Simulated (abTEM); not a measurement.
# RbCl seen along [110] in a scanning transmission electron microscope

RbCl in the cubic space group Pm3̄m; a = 3.995 Å. Multislice simulation (abTEM) with 300 keV electrons focused to a probe of 25 mrad half-angle, through 23 Å of crystal along [110], averaged over 2 snapshots of vibrating atoms. The potential is that of free atoms plus the change by bonding from a PBE density from GPAW (a 450 eV cutoff and 5 × 5 × 5 k-points). The annular bright-field detector collects from 12 to 25 mrad. Columns that are equal by symmetry are averaged. Symbols in the lower left quarter mark the atom columns.

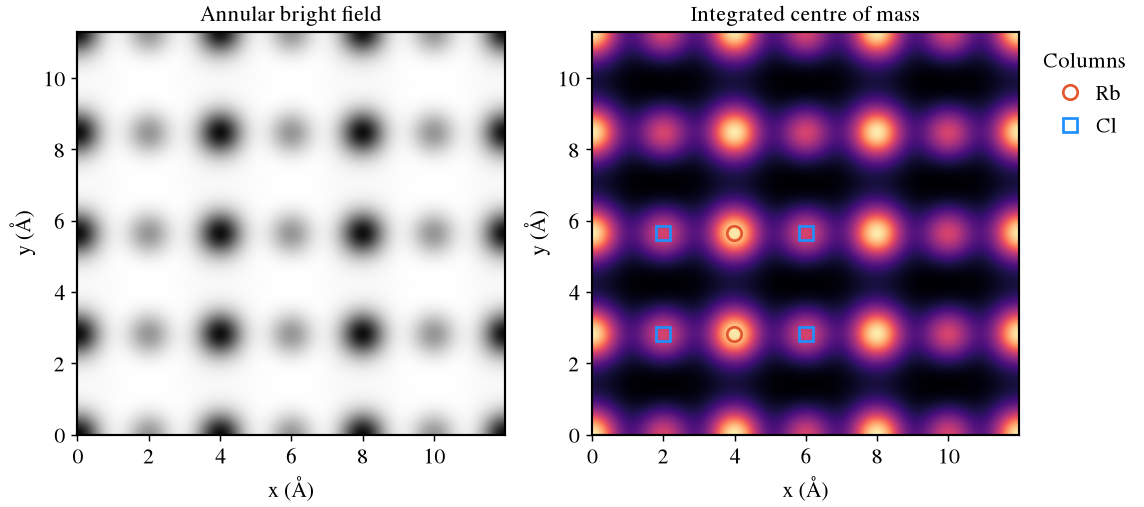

In the annular bright field atoms are dark: the Rb column lies about 11 % under the open gap and Cl about 5 %. The integrated centre-of-mass signal is built from the deflection of the beam and is bright on the atoms; here the Rb column is the brightest and Cl the faintest of the columns.

This is not the usual form of RbCl, which has the space group Fm3̄m.

The run (abTEM, STEM image, RbCl) took 2.5 min on 1 thread of Arm Neoverse V2, shared host.
